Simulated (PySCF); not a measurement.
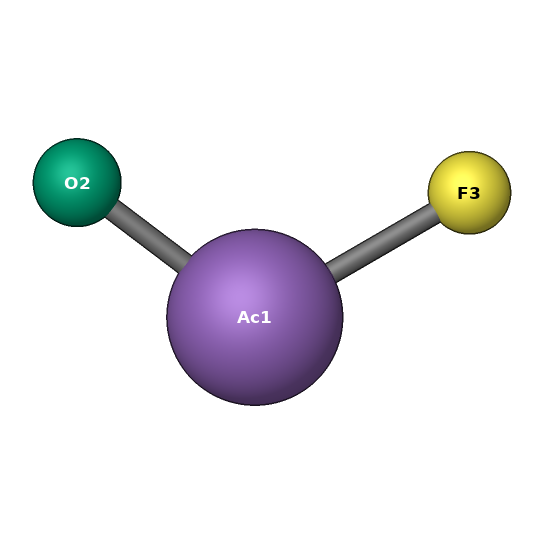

The questions are on atomic polar tensor charges. The species is neutral and a spin singlet. The geometry was computed by an optimisation with PBE0/RSC97/def2-SVP with core potentials. Properties computed with RKS-based PBE0, Ac Stuttgart RSC 1997 with ECP60, O def2-SVP, F def2-SVP; scalar-relativistic core potentials; density fitting (PySCF 2.14.0).

Give the atomic polar tensor charges atom by atom.

```json
{"atom": "Ac1", "value (e)": "1.90"}
{"atom": "O2", "value (e)": "−1.11"}
{"atom": "F3", "value (e)": "−0.79"}
```

The search tried a few shapes and spins; others may lie lower.

The PySCF run behind this (3 atoms in its input) took 2.4 min of wall time on 2 threads (processor not recorded).
